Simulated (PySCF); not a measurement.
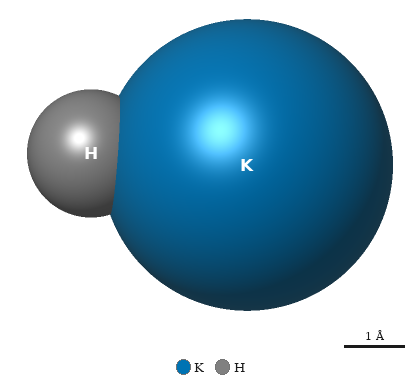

A diatomic species, drawn at its MP2/STO-3G (UHF) bond length. The species has charge +1 and is a spin doublet. Singly occupied orbitals: σ↑. Program: PySCF 2.14.0; non-relativistic.

Give the equilibrium distance, the harmonic wavenumber and the dissociation energy to ground-configuration atoms with CCSD/STO-3G (UHF); HF/STO-3G (UHF); MP2/STO-3G (UHF); PBE0/STO-3G (UKS); SCS-MP2/STO-3G (UHF).

The species is KH(+).

```tsv
level	r_e (Å)	ω_e (cm⁻¹)	D_e (eV)
CCSD/STO-3G (UHF)	2.642	510	0.14
HF/STO-3G (UHF)	2.645	505	0.13
MP2/STO-3G (UHF)	2.642	510	0.14
PBE0/STO-3G (UKS)	2.563	614	0.27
SCS-MP2/STO-3G (UHF)	2.643	509	0.14
```
